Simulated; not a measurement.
**Ge$_{3}$Si: Wannier-function calculation**

The run: Wannier-function calculation of Ge$_{3}$Si (P-4m2, 4 atoms in the cell). Method and program: maximally localised Wannier functions of r2SCAN bands, plane waves, PAW, no spin polarisation.

The structure was built on a prototype by a generator. The geometry comes from this level: r2SCAN. It belongs to a series of runs on one base structure; here: anion s p. Figures and captions count atoms from 1; the log counts them from 0 in places.

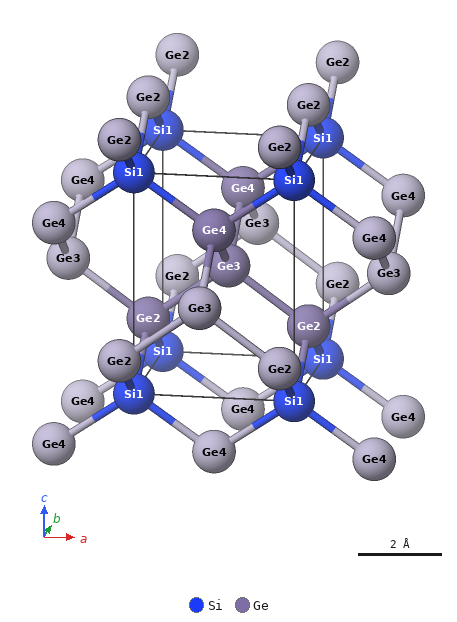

Fig. 1: The input geometry (ball-and-stick view of the cell of the calculation, seen slightly off an axis; neighbours outside the cell are drawn fainter; atoms are numbered from 1 in the order of the input). Near neighbours in the crystal (not all of them lie inside the picture): Si has 4 Ge at 2.41 Å; Ge has 2 Ge at 2.45 Å and 2 Si at 2.41 Å; Ge has 4 Ge at 2.45 Å.

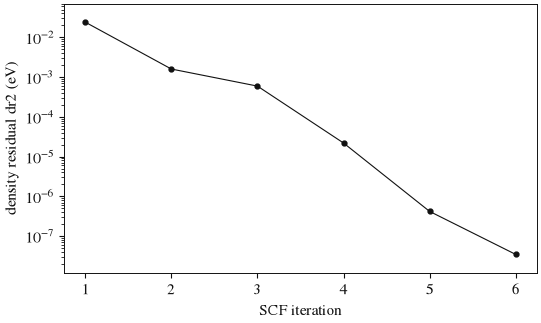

Fig. 2: Convergence of the self-consistent field: density residual dr2 against the SCF iteration. The residual falls at every step.

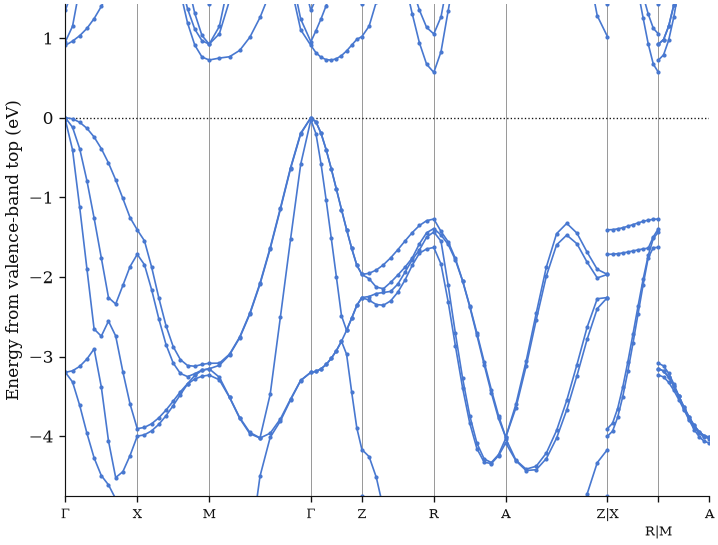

Fig. 3: Band structure along Γ–X–M–Γ–Z–R–A–Z|X–R|M–A, with energies from the valence-band top. There is a gap of 0.57 eV on this path, indirect, from Γ to R.

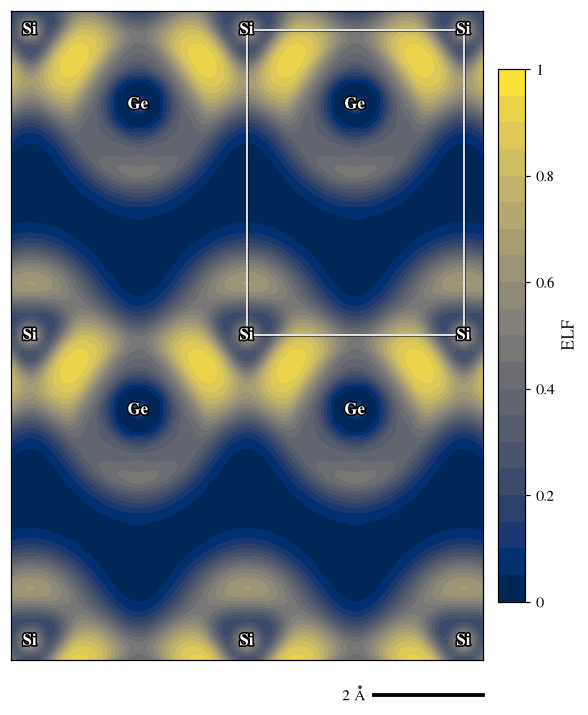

Fig. 4: Electron localisation function on the (010) plane of the conventional cell. Atoms in the plane: Si and Ge. The fields are those of the smooth PAW valence density.

These pictures come from the run below.

## The input
```yaml
crystal:
  lattice:
    - [3.9699077041, 0.0, 0.0]
    - [0.0, 3.9699077041, 0.0]
    - [0.0, 0.0, 5.5939547075]
  atoms:
    - { symbol: Si, position: [0.0, 0.0, 0.0] }
    - { symbol: Ge, position: [0.0, 0.5, 0.2442925744] }
    - { symbol: Ge, position: [0.5, 0.5, 0.5] }
    - { symbol: Ge, position: [0.5, 0.0, 0.7557074256] }
kpoints:
  mp_grid: { grid: [6, 6, 4] }
  band_path:
    path:
      - [[0.0, 0.0, 0.0], [0.0, 0.5, 0.0], [0.5, 0.5, 1.219311621613e-34], [0.0, 0.0, 0.0], [-1.654482328625e-51, 0.0, 0.5], [-1.654482328625e-51, 0.5, 0.5], [0.5, 0.5, 0.5], [-1.654482328625e-51, 0.0, 0.5]]
      - [[0.0, 0.5, 0.0], [-1.654482328625e-51, 0.5, 0.5]]
      - [[0.5, 0.5, 1.219311621613e-34], [0.5, 0.5, 0.5]]
    npoints: 10
hamiltonian:
  xc: r2scan
scf:
  occupations: { method: fixed }
  n_extra_bands: 6
output:
  forces: false
  stress: false
  eigenvalues: true
  wannier:
    kmesh: [4, 4, 4]
    projections: [{ species: Ge, l: s, shell: 4 }, { species: Ge, l: p, shell: 4 }]
    minimise: true
    write_hr: true
    conv_tol: 1.0e-08
    max_iter: 3000
  write_density: true
  write_potential: true
  elf: true
  volumetric_format: npy
```

## File wannier.win
```
! dft wannier90 interface
! projections by site (counted from 0) and shell: 1 4S, 2 4S, 3 4S, 1 4P, 2 4P, 3 4P
! states of the run's bands (counted from 1): 16-23, combinations of 24-31
! their least projectability: 0.4410
num_bands = 12
num_wann  = 12
num_iter  = 2000
conv_tol = 1e-8
conv_window = 5
guiding_centres = true
write_hr = true

begin unit_cell_cart
Ang
             3.9699077041                      0.0                      0.0
                      0.0             3.9699077041                      0.0
                      0.0                      0.0             5.5939547075
end unit_cell_cart

begin atoms_frac
Si                       0.0                      0.0                      0.0
Ge                       0.0                      0.5             0.2442925744
Ge                       0.5                      0.5                      0.5
Ge                       0.5                      0.0             0.7557074256
end atoms_frac

mp_grid = 4 4 4
```

Launch command:
```bash
dft run input.yaml --threads 4 --pin off --max-ram 3686MiB --backend cpu --events-out ev --progress --plain --runs-dir out
```

## Output
```
scf.n_extra_bands = 6 over 23 filled bands (N_el = 46.0): the run solves 29 bands
Engine: dft, aarch64-unknown-linux-gnu
Pseudopotentials: kind: paw
Pseudopotential: Si, paw, valence charge 4, recommended cutoff 500 eV (meta_gga), Si.paw
Pseudopotential: Ge, paw, valence charge 14, recommended cutoff 500 eV (meta_gga), Ge.paw
Functional definition: r2SCAN
  parameter k0 = 0.174
  parameter k1 = 0.065
  parameter a1 = 4.9479
  exchange = r2scan_x(k0 = k0, k1 = k1, a1 = a1)
  correlation = r2scan_c
Crystal: 4 atoms, lattice volume = 88.162 Å³
Basis set: ecut = 500 eV, 2245 PW (Γ), exchange–correlation on 120×120×180 points (64 copies of the dense FFT grid, shifted against one another)
Bands: 29, of which v1, the nominal top of the filled ones, is band 23 counted from 1 (22 counted from 0)
Symmetry: 8 space group operations
Space group: P-4m2 (ITA 115), of the structure as read, at distance tolerance 4.5e-5 Å
k-points: 30 of 144 (time reversal used)
Non-local potential: Si, projectors of the file, l = 0: 2, l = 1: 2, l = 2: 2
Non-local potential: Ge, projectors of the file, l = 0: 2, l = 1: 2, l = 2: 3, l = 3: 1
PAW form: soft (Blöchl's): semilocal exchange-correlation on the pseudo side does not see the compensation charge
PAW frozen core: Si, regenerated for the run's functional (the file was generated under x = pbe(κ = 0.804, μ = 0.2195149727645171), c = pbe(β = 0.06672455060314922))
PAW frozen core: Ge, regenerated for the run's functional (the file was generated under x = pbe(κ = 0.804, μ = 0.2195149727645171), c = pbe(β = 0.06672455060314922))
PAW one-centre angular grid: Si, 302 points (default); XC on 160 Gauss nodes
PAW one-centre angular grid: Ge, 590 points (default); XC on 160 Gauss nodes
Initial density: superposition of atomic densities (neutral atoms: chi_scale 0, normalization atom), corrected by the library's trained network
Initial wavefunctions: pseudopotential atomic-orbital guess
Functional: x = r2scan, c = r2scan; τ floored in thin density (d = 2e-4 eV/Å³)
SCF iter   1: F=—  HF=-13547.711338 eV  |F-HF|=—  |Δ(HF+E_count)|=         —  Δρ=6.25e-3  dr2=2.42e-2  dr2_τ=1.21e-2  ethr=1.77e-3  ⟨swp⟩=4.6  Hψ=3189  notcnv=0  defer=111
preconditioner: auto → Resta (q_TF=auto, 2.448 Å⁻¹)  ε∞=2.4  [insulator: Δε(μ)=0.528 eV  Ē_g=22.284 eV  n_scr=20 (ndim 8)  ℏωp=26.8 eV  f_vac=0.031  ε∞_Penn≈2.4]
SCF iter   2: F=—  HF=-13547.728276 eV  |F-HF|=—  |Δ(HF+E_count)|=   1.69e-2  Δρ=1.69e-3  dr2=1.60e-3  dr2_τ=5.48e-5  ethr=5.26e-5  ⟨swp⟩=2.7  Hψ=1894  notcnv=0  defer=118
SCF iter   3: F=—  HF=-13547.727993 eV  |F-HF|=—  |Δ(HF+E_count)|=   2.83e-4  Δρ=1.19e-3  dr2=5.95e-4  dr2_τ=7.02e-6  ethr=3.48e-6  ⟨swp⟩=2.0  Hψ=1571  notcnv=0  defer=118
SCF iter   4: F=—  HF=-13547.727998 eV  |F-HF|=—  |Δ(HF+E_count)|=   5.66e-6  Δρ=1.84e-4  dr2=2.20e-5  dr2_τ=2.15e-7  ethr=1.29e-6  ⟨swp⟩=2.1  Hψ=975  notcnv=0  defer=118
SCF iter   5: F=—  HF=-13547.728000 eV  |F-HF|=—  |Δ(HF+E_count)|=   1.34e-6  Δρ=2.34e-5  dr2=4.18e-7  dr2_τ=9.07e-9  ethr=4.79e-8  ⟨swp⟩=2.0  Hψ=1041  notcnv=0  defer=55
SCF iter   6: F=-13547.728000 eV  HF=-13547.728000 eV  |F-HF|=3.60e-10  |Δ(HF+E_count)|=   2.19e-7  Δρ=5.83e-6  dr2=3.46e-8  dr2_τ=3.21e-10  ethr=2.17e-10  ⟨swp⟩=8.7  Hψ=3298  notcnv=0
SCF 1 converged in 6 iterations: F = -13547.728000 eV  dr2 = 3.46e-8
  greatest PAW one-centre occupation: 0.998 electrons in one spin orbital (limit 2), on the Ge atom at site 2 (counted from 0), in its partial waves of l = 2
NSCF: frozen V_eff on 93 k-points
NSCF: frozen V_eff on 21 k-points
the Wannier pass solved 21 of the 64 points of its mesh, and has the states at the others by symmetry: states obtained by the crystal's operations at points that were solved too leave a residual of 2.19e-13 eV (read by the count's bands and the next), within 8.33e-6 eV
NSCF: frozen V_eff on 21 k-points
the Wannier pass solved 21 of the 64 points of its mesh, and has the states at the others by symmetry: states obtained by the crystal's operations at points that were solved too leave a residual of 2.94e-13 eV (read by the count's bands and the next), within 8.33e-6 eV
SCF converged after 6 iterations
Free energy (F): -13547.728000 eV
Harris-Foulkes:  -13547.728000 eV  (|F-HF|=3.60e-10)
Internal energy: -13547.728000 eV  (E = F + TS)
E sigma→0 (E₀):  -13547.728000 eV
Fermi energy:    7.837258 eV
--- Per-component energies (eV) ---
  E_band       = -483.892631
  E_kinetic    = 373.531259
  E_local      = -7834.248414  (includes V_loc(G=0)·N_el)
  E_nonlocal   = 1285.444078
  E_hartree    = 3456.081844
  E_xc         = -258.887035
  E_vxc        = -253.566649  (∫ρ·V_xc dr)
  E_paw        = -6622.423724  (= ΣΔE_a)
  E_vpaw       = -980.599417  (= ΣTr[D̂ρ^β])
  E_aug_tail   = 0.000049  (compensation charges beyond the density's cutoff)
  E_vtau       = 13.374736  (kinetic-family band-sum trace: ∫τ·v_τ [+ j·A + Jᵃ·Aᵃ] dr)
  E_ewald      = -3943.892328
  E_core_change = -3.333730  (= ΣΔE_core)
  E_smearing   = -0.000000  (= −TS)
  E_closure    = 0.000000  (closes the sum)
  Σ components = -13547.728000   (vs F -13547.728000, Δ=0.00e0)
--- Band table (eV; the first three rows and the last of 30) ---
  k-point 0: bands = ["-17.4481", "-17.4481", "-17.3991", "-17.3807", "-17.3463", "-17.2562", "-17.2562", "-17.2553", "-17.2541", "-17.2277", "-17.1699", "-17.1683", "-17.1609", "-17.1244", "-17.1244", "-5.2671", "-1.3032", "-0.8846", "4.6388", "4.6388", "7.8095", "7.8373", "7.8373", "8.7450", "8.7907", "9.1836", "10.5592", "10.5592", "10.6047"]
  k-point 1: bands = ["-17.4482", "-17.4482", "-17.3993", "-17.3806", "-17.3458", "-17.2566", "-17.2552", "-17.2552", "-17.2525", "-17.2292", "-17.1690", "-17.1685", "-17.1608", "-17.1254", "-17.1254", "-4.9971", "-2.8641", "1.0230", "4.9111", "4.9111", "5.8370", "6.9398", "6.9398", "8.5777", "9.6124", "10.0806", "10.9261", "11.8006", "11.8006"]
  k-point 2: bands = ["-17.4483", "-17.4483", "-17.3996", "-17.3805", "-17.3453", "-17.2560", "-17.2541", "-17.2541", "-17.2528", "-17.2307", "-17.1684", "-17.1681", "-17.1608", "-17.1264", "-17.1264", "-4.3042", "-4.0596", "3.0811", "3.6686", "5.5782", "5.5782", "5.8683", "5.8683", "8.8560", "9.2636", "11.0183", "11.1775", "13.8071", "13.8071"]
  k-point 29: bands = ["-17.4610", "-17.4235", "-17.4235", "-17.3457", "-17.3154", "-17.2623", "-17.2439", "-17.2387", "-17.2387", "-17.2309", "-17.2309", "-17.1953", "-17.1408", "-17.1408", "-17.1065", "-1.2218", "-1.2218", "-1.1084", "-0.4212", "3.7511", "3.8074", "3.8235", "3.8235", "12.5201", "12.5201", "12.6785", "12.7722", "12.8915", "12.8915"]
Wannier search: line search 1 of at most 3000: gauge-dependent spread (as the search counts it) 11.4999333 Å², largest recent change 4.1e0 Å² and fall left 5.5e-2 Å² against conv_tol 1.0e-8 Å², 0 stops escaped
```

## File rho_z.tsv
```
# z_ang	rho[e/angstrom^3]
# format = dft-planar-average/11
# lattice	3.969907704	0.000000000	0.000000000
# lattice	0.000000000	3.969907704	0.000000000
# lattice	0.000000000	0.000000000	5.593954708
# sites	4
# site	14	0.000000000	0.000000000	0.000000000
# site	32	0.000000000	1.984953852	1.366561597
# site	32	1.984953852	1.984953852	2.796977354
# site	32	1.984953852	0.000000000	4.227393111
0.000000	1.695302e-1
0.124310	1.723704e-1
0.248620	1.804933e-1
0.372930	1.927037e-1
0.497240	2.076654e-1
0.621551	2.270656e-1
0.745861	2.586555e-1
0.870171	3.256416e-1
0.994481	4.775479e-1
1.118791	7.562955e-1
1.243101	1.086700e0
1.367411	1.241702e0
1.491721	1.080993e0
1.616031	7.486545e-1
1.740341	4.715745e-1
1.864652	3.239037e-1
1.988962	2.663635e-1
2.113272	2.569843e-1
2.237582	2.870611e-1
2.361892	3.829548e-1
2.486202	5.945373e-1
2.610512	9.197127e-1
2.734822	1.195452e0
2.859132	1.195452e0
2.983443	9.197127e-1
3.107753	5.945373e-1
3.232063	3.829548e-1
3.356373	2.870611e-1
3.480683	2.569843e-1
3.604993	2.663635e-1
3.729303	3.239037e-1
3.853613	4.715745e-1
3.977923	7.486545e-1
4.102233	1.080993e0
4.226544	1.241702e0
4.350854	1.086700e0
4.475164	7.562955e-1
4.599474	4.775479e-1
4.723784	3.256416e-1
4.848094	2.586555e-1
4.972404	2.270656e-1
5.096714	2.076654e-1
5.221024	1.927037e-1
5.345334	1.804933e-1
5.469645	1.723704e-1
```

## File v_z.tsv
```
# z_ang	v_es[eV]	v_tot[eV]
# format = dft-planar-average/11
# xc	r2scan
# density_cutoff_ev	2000
# datasets	Si=:simpson_from_first_knot:soft:shift=0	Ge=:simpson_from_first_knot:soft:shift=0
# lattice	3.969907704	0.000000000	0.000000000
# lattice	0.000000000	3.969907704	0.000000000
# lattice	0.000000000	0.000000000	5.593954708
# sites	4
# site	14	0.000000000	0.000000000	0.000000000
# site	32	0.000000000	1.984953852	1.366561597
# site	32	1.984953852	1.984953852	2.796977354
# site	32	1.984953852	0.000000000	4.227393111
0.000000	2.042273e0	-7.653050e0
0.124310	2.199415e0	-7.483110e0
0.248620	2.638112e0	-7.013218e0
0.372930	3.247731e0	-6.359059e0
0.497240	3.818841e0	-5.798351e0
0.621551	4.191432e0	-5.522138e0
0.745861	4.328274e0	-5.465381e0
0.870171	4.203138e0	-5.636693e0
0.994481	3.914018e0	-5.998458e0
1.118791	3.613254e0	-6.343094e0
1.243101	3.395178e0	-6.579244e0
1.367411	3.334942e0	-6.655868e0
1.491721	3.461774e0	-6.486010e0
1.616031	3.750189e0	-6.154228e0
1.740341	4.126899e0	-5.722762e0
1.864652	4.456920e0	-5.332567e0
1.988962	4.616154e0	-5.179632e0
2.113272	4.640816e0	-5.161073e0
2.237582	4.564736e0	-5.208594e0
2.361892	4.319429e0	-5.465413e0
2.486202	3.954651e0	-5.876489e0
2.610512	3.625031e0	-6.224324e0
2.734822	3.433843e0	-6.448044e0
2.859132	3.433843e0	-6.448044e0
2.983443	3.625031e0	-6.224324e0
3.107753	3.954651e0	-5.876489e0
3.232063	4.319429e0	-5.465413e0
3.356373	4.564736e0	-5.208594e0
3.480683	4.640816e0	-5.161073e0
3.604993	4.616154e0	-5.179632e0
3.729303	4.456920e0	-5.332567e0
3.853613	4.126899e0	-5.722762e0
3.977923	3.750189e0	-6.154228e0
4.102233	3.461774e0	-6.486010e0
4.226544	3.334942e0	-6.655868e0
4.350854	3.395178e0	-6.579244e0
4.475164	3.613254e0	-6.343094e0
4.599474	3.914018e0	-5.998458e0
4.723784	4.203138e0	-5.636693e0
4.848094	4.328274e0	-5.465381e0
4.972404	4.191432e0	-5.522138e0
5.096714	3.818841e0	-5.798351e0
5.221024	3.247731e0	-6.359059e0
5.345334	2.638112e0	-7.013218e0
5.469645	2.199415e0	-7.483110e0
```

## Results in brief

| quantity | value |
| --- | --- |
| outcome | converged |
| space group (tolerance 0.01 Å) | P-4m2 (115) |
| electrons treated | 46 |
| free energy | −13547.7280 eV |
| total spread of the Wannier functions | 36.348 Å² |
| Fermi energy | 7.837 eV |
| gap on the k-point mesh | 0.57 eV |
| hardware | 4 threads of Arm Neoverse V1, 24 GiB of memory available, shared host |
| wall time | 13 s (CPU time 50 s) |
| peak memory | 0.57 GiB |
